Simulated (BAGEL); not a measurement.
**SiHCl2O (SMILES [O][SiH](Cl)Cl): UHF/6-311+G(d,p) (density fitting with qzvpp-jkfit)**

What is the energy change on altering one bond length of SiHCl2O at UHF/6-311+G** (density fitting with qzvpp-jkfit)? 

The results are computed with BAGEL 1.2.2.

3 further runs of the same task are left out: 2 that didn't finish, 1 set aside as unsound or not needed.

## 1. The molecule

SiHCl2O has 5 atoms, charge 0, and is taken as a doublet. SMILES: `[O][SiH](Cl)Cl`. The coordinates come from a PBE0-D4/def2-TZVP relaxation.

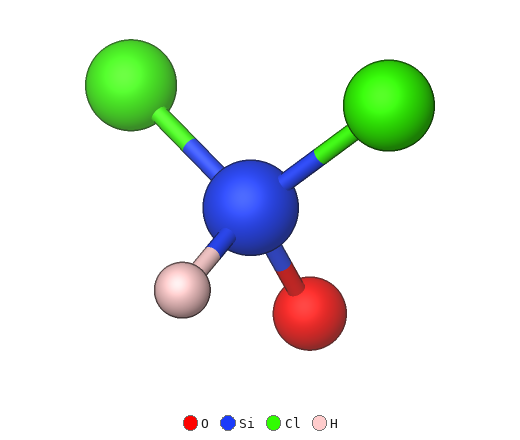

The structure, seen from a chosen angle (oxygen red, silicon blue, chlorine green, hydrogen pink).

## 2. The energy at UHF/6-311+G(d,p) (density fitting with qzvpp-jkfit)

File calc.json:

```json
{ "bagel" : [

{
  "title" : "molecule",
  "basis" : "6-311+gss.json",
  "df_basis" : "qzvpp-jkfit",
  "angstrom" : true,
  "geometry" : [
    { "atom" : "O", "xyz" : [       0.092100,      -0.719000,       1.517100 ] },
    { "atom" : "Si", "xyz" : [       0.084300,      -0.040000,       0.014900 ] },
    { "atom" : "Cl", "xyz" : [      -0.523700,       1.894600,       0.060800 ] },
    { "atom" : "Cl", "xyz" : [      -1.112100,      -1.056100,      -1.269800 ] },
    { "atom" : "H", "xyz" : [       1.509200,      -0.153100,      -0.364300 ] }
  ]
},

{ "title" : "uhf", "nopen" : 1 },

{ "title" : "print", "file" : "orbitals.molden", "orbitals" : true }

]}
```

The basis set 6-311+G** is read from a file made from the Basis Set Exchange's data (not shown).

Launch:

```bash
$ BAGEL_NUM_THREADS=1 BAGEL calc.json > calc.out
```

Output:

```text
* using 1 threads per process

  ===============================================================
  ===============================================================

  *** Geometry ***

  { "atom" : "O", "xyz" : [      0.174044,     -1.358713,      2.866904 ] },
  { "atom" : "Si", "xyz" : [      0.159304,     -0.075589,      0.028157 ] },
  { "atom" : "Cl", "xyz" : [     -0.989650,      3.580275,      0.114895 ] },
  { "atom" : "Cl", "xyz" : [     -2.101564,     -1.995740,     -2.399574 ] },
  { "atom" : "H", "xyz" : [      2.851975,     -0.289317,     -0.688427 ] },

  Number of auxiliary basis functions:      479

  Since a DF basis is specified, we compute 2- and 3-index integrals:
    o Being stored without compression. Storage requirement is 0.053 GB

  Number of basis functions:      118
  Number of electrons      :       57

    * METHOD: MOLECULE                             0.22

  *** Open-shell HF ***

  === Nuclear Repulsion ===
   266.6654621826

      * DIIS with orbital gradients will be used.

  === UHF iteration (6-311+gss.json) ===
      0      -1282.94328099          0.05206607           0.24
      1      -1282.75942130          0.07153595           0.24
      2      -1282.62731962          0.07527100           0.23
      3      -1283.45225732          0.00807387           0.24
      4      -1283.49036758          0.00438009           0.24
      5      -1283.50390673          0.00166968           0.24
      6      -1283.50676332          0.00091426           0.24
      7      -1283.50732103          0.00055077           0.24
      8      -1283.50774733          0.00042206           0.24
      9      -1283.50823531          0.00026702           0.24
     10      -1283.50846473          0.00010015           0.23
     11      -1283.50850476          0.00003751           0.24
     12      -1283.50851371          0.00001305           0.24
     13      -1283.50851588          0.00000427           0.24
     14      -1283.50851646          0.00000186           0.24
     15      -1283.50851662          0.00000097           0.23
     16      -1283.50851666          0.00000064           0.24
     17      -1283.50851667          0.00000036           0.24
     18      -1283.50851667          0.00000024           0.24
     19      -1283.50851667          0.00000015           0.24
     20      -1283.50851667          0.00000009           0.24
     21      -1283.50851667          0.00000006           0.24
     22      -1283.50851667          0.00000004           0.24
     23      -1283.50851667          0.00000002           0.23
     24      -1283.50851667          0.00000002           0.24
     25      -1283.50851667          0.00000001           0.24
     26      -1283.50851667          0.00000001           0.23
     27      -1283.50851667          0.00000001           0.24
     28      -1283.50851667          0.00000001           0.23
     29      -1283.50851667          0.00000001           0.24
     30      -1283.50851667          0.00000001           0.24
     31      -1283.50851667          0.00000001           0.24
    * SCF iteration converged.

    * S^2 (UHF) is 0.7563

    * Permanent dipole moment:
           (   -0.371493,    -0.057141,     0.291185) a.u.

    * METHOD: UHF                                  7.85

    * METHOD: PRINT                                0.02

  ===============================================================
```

Run time: 8.4 s. Hardware: 1 thread of Arm Neoverse V2, shared host; peak memory 0.17 GiB.

## 3. The distorted shape

File hf.json:

```json
{ "bagel" : [

{
  "title" : "molecule",
  "basis" : "6-311+gss.json",
  "df_basis" : "qzvpp-jkfit",
  "angstrom" : true,
  "geometry" : [
    { "atom" : "O", "xyz" : [       0.396095,      -1.686285,       1.494150 ] },
    { "atom" : "Si", "xyz" : [       0.388295,      -1.007285,      -0.008050 ] },
    { "atom" : "Cl", "xyz" : [      -0.523700,       1.894600,       0.060800 ] },
    { "atom" : "Cl", "xyz" : [      -0.808105,      -2.023385,      -1.292750 ] },
    { "atom" : "H", "xyz" : [       1.813195,      -1.120385,      -0.387250 ] }
  ]
},

{ "title" : "uhf", "nopen" : 1 },

{ "title" : "print", "file" : "orbitals.molden", "orbitals" : true }

]}
```

The basis set 6-311+G** is read from a file made from the Basis Set Exchange's data (not shown).

Launch:

```bash
$ BAGEL_NUM_THREADS=1 BAGEL hf.json > hf.out
```

Output:

```text
* using 1 threads per process

  ===============================================================
  ===============================================================

  *** Geometry ***

  { "atom" : "O", "xyz" : [      0.748511,     -3.186617,      2.823534 ] },
  { "atom" : "Si", "xyz" : [      0.733771,     -1.903493,     -0.015212 ] },
  { "atom" : "Cl", "xyz" : [     -0.989650,      3.580275,      0.114895 ] },
  { "atom" : "Cl", "xyz" : [     -1.527097,     -3.823643,     -2.442943 ] },
  { "atom" : "H", "xyz" : [      3.426442,     -2.117221,     -0.731796 ] },

  Number of auxiliary basis functions:      479

  Since a DF basis is specified, we compute 2- and 3-index integrals:
    o Being stored without compression. Storage requirement is 0.053 GB

  Number of basis functions:      118
  Number of electrons      :       57

    * METHOD: MOLECULE                             0.22

  *** Open-shell HF ***

  === Nuclear Repulsion ===
   230.1379653433

      * DIIS with orbital gradients will be used.

  === UHF iteration (6-311+gss.json) ===
      0      -1282.82233822          0.05462514           0.23
      1      -1282.36021018          0.08395353           0.24
      2      -1282.19778025          0.09138257           0.24
      3      -1283.31430825          0.00633301           0.24
      4      -1283.33988208          0.00283374           0.24
      5      -1283.35736203          0.00322899           0.24
      6      -1283.37103622          0.00325539           0.24
      7      -1283.38891912          0.00227790           0.23
      8      -1283.39930370          0.00073317           0.23
      9      -1283.39917764          0.00092993           0.24
     10      -1283.40013147          0.00039724           0.24
     11      -1283.40102378          0.00028972           0.24
     12      -1283.40168510          0.00020523           0.24
     13      -1283.40186545          0.00017382           0.24
     14      -1283.40199010          0.00014950           0.24
     15      -1283.40208353          0.00013097           0.24
[... 42 lines of this table left out ...]
     58      -1283.40277320          0.00000005           0.24
     59      -1283.40277320          0.00000004           0.24
     60      -1283.40277320          0.00000003           0.24
     61      -1283.40277320          0.00000002           0.23
     62      -1283.40277320          0.00000002           0.24
     63      -1283.40277320          0.00000001           0.24
     64      -1283.40277320          0.00000001           0.23
     65      -1283.40277320          0.00000001           0.24
    * SCF iteration converged.

    * S^2 (UHF) is 1.3199

    * Permanent dipole moment:
           (   -0.505873,     0.127114,     0.407649) a.u.

    * METHOD: UHF                                 15.94

    * METHOD: PRINT                                0.02

  ===============================================================
```

It took 17 s on 1 thread of Arm Neoverse V2, shared host; peak memory 0.17 GiB.

## 4. Outcome

At UHF/6-311+G** (density fitting with qzvpp-jkfit):

```
                                                           quantity           value
                                          first shape: total energy  -1283.50852 Eh
                                         first shape: dipole moment          1.21 D
                                                  first shape: ⟨S²⟩           0.756
                                      distorted shape: total energy  -1283.40277 Eh
                                     distorted shape: dipole moment          1.68 D
                                              distorted shape: ⟨S²⟩           1.320
energy change with the Si2–Cl3 bond stretched from 2.028 to 3.043 Å        2.877 eV
```

With the Si2–Cl3 bond stretched from 2.028 to 3.043 Å the energy rises by 2.88 eV (278 kJ/mol). The first shape isn't relaxed at this level, so the change isn't measured from a minimum. ⟨S²⟩ (distorted shape) is 1.32 where a pure doublet has 0.75: the reference is spin-contaminated.
